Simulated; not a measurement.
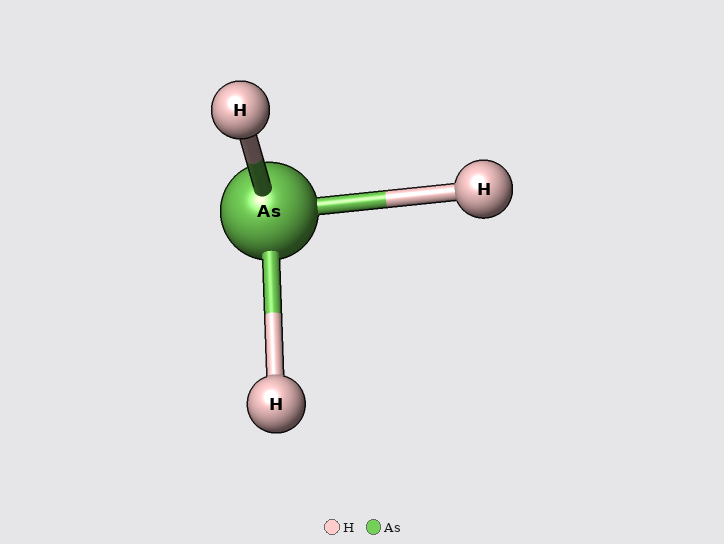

Harmonic vibrations computed with RKS PBE0-D4/def2-TZVP at a stationary point of the same level.

Minimum or transition state?

Answer. A minimum: no imaginary frequency, and the lowest mode lies at 921 cm⁻¹.

List the wavenumbers.

Answer. 6 modes: 921, 1018, 1018, 2214, 2228, 2228 cm⁻¹.

The PBE0-D4/def2-TZVP vibrational analysis behind this (4 atoms in its input) took 4.8 s on 8 threads of Arm Neoverse V1. The host was shared, so the time is rough. The program was a development build.
